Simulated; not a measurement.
## Geometry relaxation of GaNH₄Cl₂O (part 1 of 2)

- system: GaNH₄Cl₂O
- method: RKS PBE/def2-SVP

The input holds or restrains some coordinates. It belongs to a series of runs on one base structure; here: pulled along the bonds that form and break, towards end A. Figures and captions count atoms from 1; the log counts them from 0 in places.

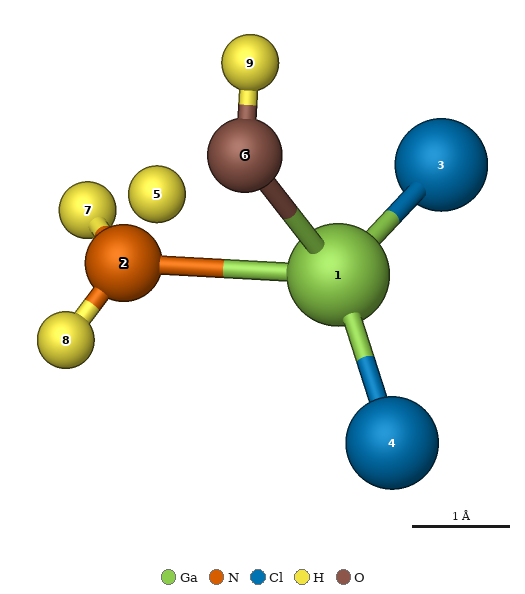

**Figure 1.** The input geometry (ball-and-stick view, seen at a tilt; atoms are numbered from 1 in the order of the input). Sticks mark near contacts. Bond lengths as drawn: Cl–Ga 2.07 to 2.08 Å, Ga–N 2.25 Å, Ga–O 2.20 Å, H–N 1.01 Å and H–O 0.96 Å.

The input
```yaml
crystal:
  periodic: [false, false, false]
  atoms:
    - { symbol: Ga, position_ang: [-0.8776, -0.3792, -0.6917] }
    - { symbol: "N", position_ang: [0.9116, 0.9002, -0.2065] }
    - { symbol: Cl, position_ang: [-0.3509, -2.05, -1.8191] }
    - { symbol: Cl, position_ang: [-2.648, 0.691, -0.6902] }
    - { symbol: H, position_ang: [0.5036, 0.2277, 0.8811] }
    - { symbol: O, position_ang: [-0.3202, -0.5896, 1.4219] }
    - { symbol: H, position_ang: [1.8354, 0.6489, -0.5395] }
    - { symbol: H, position_ang: [0.829, 1.9083, -0.1478] }
    - { symbol: H, position_ang: [0.1172, -1.3573, 1.7917] }
basis:
  gaussian: { orbitals: def2-SVP }
hamiltonian:
  xc: pbe
relax:
  f_tol: 0.15
  max_steps: 25
  restrain:
    - { distance: [0, 5], at: 3.18, k: 30.0 }
    - { distance: [4, 1], at: 2.32, k: 30.0 }
    - { distance: [0, 1], at: 1.93, k: 30.0 }
    - { distance: [4, 5], at: 0.97, k: 30.0 }
output:
  orbitals: {}
```

Launch command:
```bash
dft run input.yaml --threads 2 --pin off --max-ram 3072MiB --backend cpu --events-out ev --progress --plain --runs-dir out
```

Output
```
The last accepted step is kept in [file] (removed where the run ends without a failure and the disk answers)
Engine: dft, x86_64-unknown-linux-gnu
Functional definition: PBE
  parameter kappa = 0.804
  parameter beta = 0.06672455060314922
  exchange = pbe_x(kappa = kappa, mu = beta*pi^2/3)
  correlation = pbe_c(beta = beta)
1292 factors; their error is unknown
mean field evaluation 1: about -80977.3212 eV, gradient 8.2e1 eV
mean field evaluation 2: about -80851.2148 eV, gradient 2.1e2 eV
mean field evaluation 4: about -80988.4300 eV, gradient 2.4e1 eV
mean field evaluation 8: about -80989.6186 eV, gradient 1.9e-1 eV
mean field evaluation 16: about -80989.5510 eV, gradient 1.7e-3 eV
mean field -80989.55100124 eV, -2976.3111026060 hartree, gradient 1.2e-5 eV, S^2 0.000000; 0 other end points of the search recorded, 0 dependent functions left out
the calculation of the forces begins
reference -80989.55104058 eV, -2976.3111040519 hartree; 42, 42 occupied and 74, 74 virtual orbitals, 1292 factors
relax step   1: F+E_penalty+E_count = -80989.55100124 eV  Δ(F+E_penalty+E_count) = +0.000e0 eV  max|allowed force component| = 2.797e0 eV/Å  E_restraint = 31.86880540 eV  max|allowed force component, restraints' pulls added| = 2.733e1 eV/Å  Δτ_max = 0.0000 Å  (29 SCF iters, accepted)
  distance Ga 0 - O 5 = 2.1960 Å
  distance H 4 - N 1 = 1.3422 Å
  distance Ga 0 - N 1 = 2.2524 Å
  distance H 4 - O 5 = 1.2803 Å
these checks for a lower state are left out or cut short: starts, cluster_reference, orbital_swaps, neighbouring_geometries, increment
1292 factors; their error is unknown
mean field -80989.23520346 eV, -2976.2994972517 hartree, gradient 2.5e-5 eV, S^2 0.000000; 0 other end points of the search recorded, 0 dependent functions left out
[... from here on the field's lines of each further geometry are left out, up to the last ...]
relax step   2: F+E_penalty+E_count = -80989.23520346 eV  Δ(F+E_penalty+E_count) = +3.158e-1 eV  max|allowed force component| = 2.883e0 eV/Å  E_restraint = 14.34474486 eV  max|allowed force component, restraints' pulls added| = 1.982e1 eV/Å  Δτ_max = 0.1949 Å  (35 SCF iters, accepted)
relax step   3: F+E_penalty+E_count = -80989.37972756 eV  Δ(F+E_penalty+E_count) = -1.445e-1 eV  max|allowed force component| = 2.592e0 eV/Å  E_restraint = 4.31614301 eV  max|allowed force component, restraints' pulls added| = 1.048e1 eV/Å  Δτ_max = 0.1948 Å  (33 SCF iters, accepted)
relax step   4: F+E_penalty+E_count = -80989.49894984 eV  Δ(F+E_penalty+E_count) = -1.192e-1 eV  max|allowed force component| = 1.293e0 eV/Å  E_restraint = 0.14132269 eV  max|allowed force component, restraints' pulls added| = 3.634e0 eV/Å  Δτ_max = 0.1981 Å  (33 SCF iters, accepted)
relax step   5: F+E_penalty+E_count = -80989.60446299 eV  Δ(F+E_penalty+E_count) = -1.055e-1 eV  max|allowed force component| = 1.590e0 eV/Å  E_restraint = 0.03315749 eV  max|allowed force component, restraints' pulls added| = 1.770e0 eV/Å  Δτ_max = 0.1903 Å  (35 SCF iters, accepted)
relax step   6: F+E_penalty+E_count = -80989.64838455 eV  Δ(F+E_penalty+E_count) = -4.392e-2 eV  max|allowed force component| = 1.302e0 eV/Å  E_restraint = 0.05016567 eV  max|allowed force component, restraints' pulls added| = 1.967e0 eV/Å  Δτ_max = 0.1950 Å  (34 SCF iters, accepted)
relax step   7: F+E_penalty+E_count = -80989.70197866 eV  Δ(F+E_penalty+E_count) = -5.359e-2 eV  max|allowed force component| = 9.915e-1 eV/Å  E_restraint = 0.04146139 eV  max|allowed force component, restraints' pulls added| = 1.265e0 eV/Å  Δτ_max = 0.1567 Å  (29 SCF iters, accepted)
relax step   8: F+E_penalty+E_count = -80989.74637436 eV  Δ(F+E_penalty+E_count) = -4.440e-2 eV  max|allowed force component| = 1.133e0 eV/Å  E_restraint = 0.01394267 eV  max|allowed force component, restraints' pulls added| = 4.870e-1 eV/Å  Δτ_max = 0.1999 Å  (34 SCF iters, accepted)
relax step   9: F+E_penalty+E_count = -80989.75305913 eV  Δ(F+E_penalty+E_count) = -6.685e-3 eV  max|allowed force component| = 9.041e-1 eV/Å  E_restraint = 0.01887335 eV  max|allowed force component, restraints' pulls added| = 1.709e-1 eV/Å  Δτ_max = 0.1615 Å  (29 SCF iters, accepted)
relax step  10: F+E_penalty+E_count = -80989.76152564 eV  Δ(F+E_penalty+E_count) = -8.467e-3 eV  max|allowed force component| = 7.988e-1 eV/Å  E_restraint = 0.01898902 eV  max|allowed force component, restraints' pulls added| = 1.690e-1 eV/Å  Δτ_max = 0.1211 Å  (29 SCF iters, accepted)
relax step  11: F+E_penalty+E_count = -80989.76129341 eV  Δ(F+E_penalty+E_count) = +2.322e-4 eV  max|allowed force component| = 7.696e-1 eV/Å  E_restraint = 0.01821888 eV  max|allowed force component, restraints' pulls added| = 1.818e-1 eV/Å  Δτ_max = 0.0653 Å  (29 SCF iters, accepted)
the calculation of the forces begins
reference -80989.76238541 eV, -2976.3188708313 hartree; 42, 42 occupied and 74, 74 virtual orbitals, 1292 factors
relax step  12: F+E_penalty+E_count = -80989.76234619 eV  Δ(F+E_penalty+E_count) = -1.053e-3 eV  max|allowed force component| = 7.869e-1 eV/Å  E_restraint = 0.01816656 eV  max|allowed force component, restraints' pulls added| = 9.085e-2 eV/Å  Δτ_max = 0.0302 Å  (29 SCF iters, accepted)
```

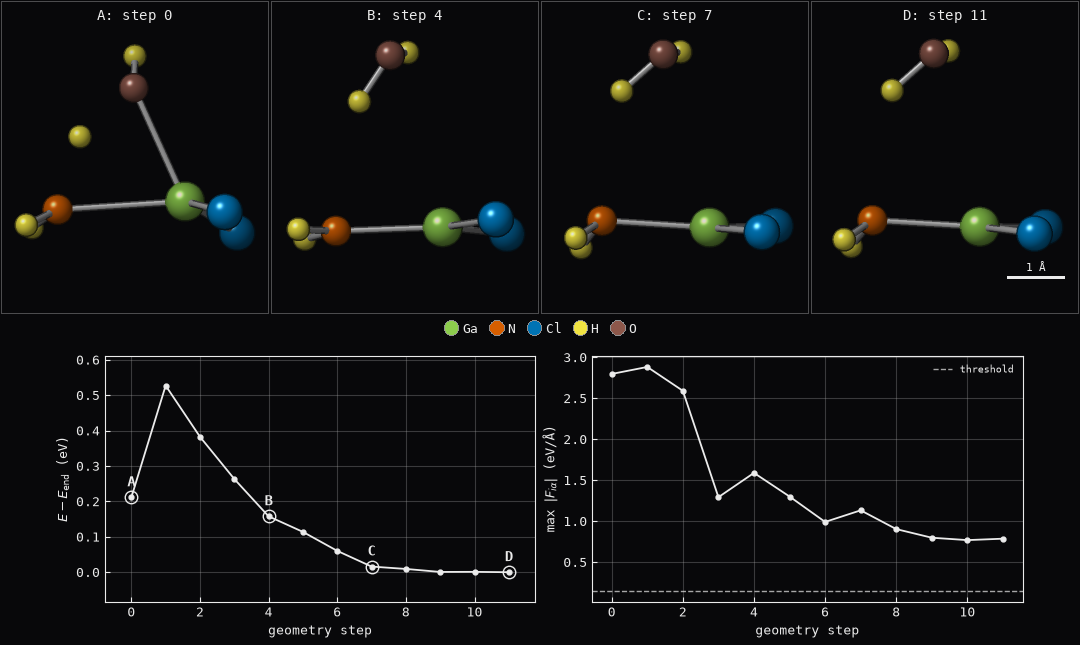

**Figure 2.** Frames of the restrained relaxation (ball-and-stick view, seen at a tilt) above the curves, on which the letters mark them (the first geometry is step 0 here and step 1 in the log).

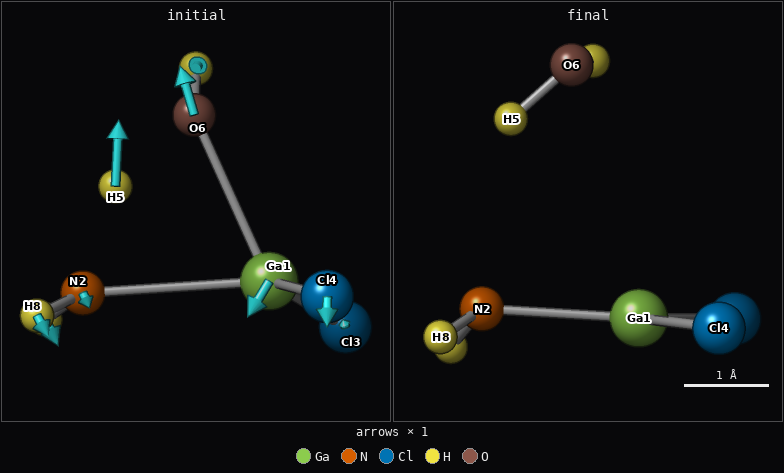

**Figure 3.** Before (left) and after (right) the restrained relaxation, at one scale (ball-and-stick view, seen at a tilt). The teal arrows give the displacements, at true length. After 11 geometry steps the energy has fallen by 0.211 eV. The largest force component goes from 2.8 to 0.79 eV/Å. H5 moves most after the best rigid fit: 0.82 Å. By element the largest moves are H 0.82 Å, O 0.63 Å, Ga 0.53 Å, Cl 0.39 Å, N 0.22 Å. Among the contacts that change: Ga1–O6 2.196 → 3.166 Å, Ga1–N2 2.252 → 1.899 Å, H5–O6 1.280 → 0.978 Å, Ga1–Cl4 2.069 → 2.148 Å. New bonds form: H5–O6 (1.28 → 0.98 Å). Bonds break: Ga1–O6 (2.20 → 3.17 Å). Among the angles that change: N2–Ga1–Cl4 112.7° → 121.5°, Cl3–Ga1–Cl4 129.2° → 120.9°, Ga1–N2–H7 120.8° → 113.8°. (Atoms are counted from 1 in the order of the input.)

```
  distance Ga 0 - O 5 = 3.1664 Å
  distance H 4 - N 1 = 2.3171 Å
  distance Ga 0 - N 1 = 1.8992 Å
  distance H 4 - O 5 = 0.9783 Å
1292 factors; their error is unknown
mean field -80989.76234619 eV, -2976.3188693898 hartree, gradient 1.5e-5 eV, S^2 0.000000; 1 other end points of the search recorded, 0 dependent functions left out
the calculation of the forces begins
reference -80989.76238541 eV, -2976.3188708313 hartree; 42, 42 occupied and 74, 74 virtual orbitals, 1292 factors
Total energy: -80989.76238541 eV, -2976.3188708313 hartree
Atom 0 at    -0.681130    -0.018595    -1.019125 Å, force     0.786939     0.379775     0.666112 eV/Å
Atom 1 at     0.829948     0.952636    -0.402379 Å, force    -0.764639    -0.490677    -0.194929 eV/Å
Atom 2 at    -0.362794    -2.041546    -1.692809 Å, force    -0.001679    -0.002487    -0.000730 eV/Å
Atom 3 at    -2.641761     0.859242    -1.054168 Å, force     0.011668    -0.006170     0.001834 eV/Å
Atom 4 at     0.430162    -0.100556     1.622469 Å, force     0.173171     0.209408    -0.180873 eV/Å
Atom 5 at    -0.196648    -0.733293     2.027229 Å, force    -0.170058    -0.159553    -0.309929 eV/Å
Atom 6 at     1.704713     0.706067    -0.881854 Å, force    -0.030992     0.020665     0.001239 eV/Å
Atom 7 at     0.699054     1.971817    -0.424455 Å, force     0.038869    -0.035753    -0.009706 eV/Å
Atom 8 at     0.218556    -1.595772     1.824994 Å, force    -0.043279     0.084792     0.026982 eV/Å
Dipole moment:     0.662087     0.247039    -0.183326 e Å
```

Trajectory as extended XYZ (Å, eV, eV/Å), 12 frames, from step=1 to step=12
```
9
Properties=species:S:1:pos:R:3:forces:R:3 step=1 energy=-80989.55100
Ga   -0.8776   -0.3792   -0.6917    2.7974   0.9886   2.5403
N     0.9116    0.9002   -0.2065   -2.1074  -1.8142   0.8266
Cl   -0.3509   -2.0500   -1.8191    0.2532  -1.0213  -0.7420
Cl   -2.6480    0.6910   -0.6902   -1.2720   0.7344  -0.1244
H     0.5036    0.2277    0.8811    0.2894   0.2013  -0.3656
O    -0.3202   -0.5896    1.4219   -0.5996   1.4202  -1.7764
H     1.8354    0.6489   -0.5395    0.4093  -0.2164  -0.3442
H     0.8290    1.9083   -0.1478   -0.1532   0.5757  -0.0802
H     0.1172   -1.3573    1.7917    0.3829  -0.8683   0.0658
9
Properties=species:S:1:pos:R:3:forces:R:3 step=2 energy=-80989.23520
Ga   -0.8375   -0.2968   -0.8495    2.8827   1.9495   2.0746
N     0.8742    0.9174   -0.3518   -1.7932  -1.6545   0.4888
Cl   -0.3465   -2.0640   -1.8328    0.2066  -1.0403  -0.5674
Cl   -2.6624    0.7008   -0.6945   -0.9484   0.4431  -0.0593
H     0.4376    0.1249    1.0329   -0.7320  -1.0844   0.6495
O    -0.2716   -0.5630    1.5929   -0.3443   2.7609  -2.1718
H     1.8415    0.6504   -0.5487   -0.0302  -0.1539  -0.3729
H     0.8299    1.9183   -0.1543   -0.2655   0.1879  -0.2318
H     0.1350   -1.3881    1.8057    1.0244  -1.4083   0.1902
```

Timing: the PBE/def2-SVP relaxation behind this (9 atoms in its input) took 22 s on 2 threads of Intel Xeon Platinum 8488C (Sapphire Rapids), with a peak memory of 0.19 GiB. The host was shared, and the program was a development build.
